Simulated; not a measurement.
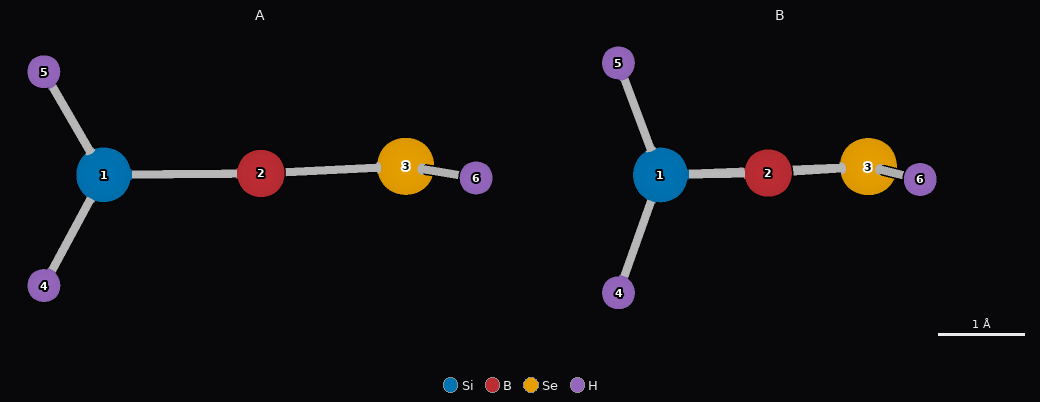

Two geometries of BSiH₃Se, drawn at one scale. One is the start of a relaxation, the other its converged end. A ball-and-stick model, seen face on.

Method: RKS PBE-D4/def2-SVP. (force threshold 0.03 eV/Å; at most 250 steps)

Q: Which geometry has the lower energy?

A: Structure A is the relaxed one. H6 moves most after the best rigid fit: 0.90 Å. Largest moves by element: H 0.90 Å, Se 0.67 Å, Si 0.43 Å, B 0.15 Å. Among the contacts that change: Si1–Se3 2.599 → 3.656 Å, Si1–B2 1.280 → 1.849 Å, B2–Se3 1.365 → 1.863 Å, Si1–H4 1.474 → 1.499 Å. Bond angles that change, for instance: H4–Si1–H5 133.6° → 114.4°, B2–Se3–H6 82.9° → 98.9°, B2–Si1–H4 111.2° → 119.1°. Over 8 accepted moves (9 points after the start) the energy falls by 1583.8 kJ/mol. The largest force component goes from 44 to 0.015 eV/Å. The line search rejected the trial step at point 7 of the run, counted from 0. The run took 14 s on 2 threads of Arm Neoverse V2 (shared host).
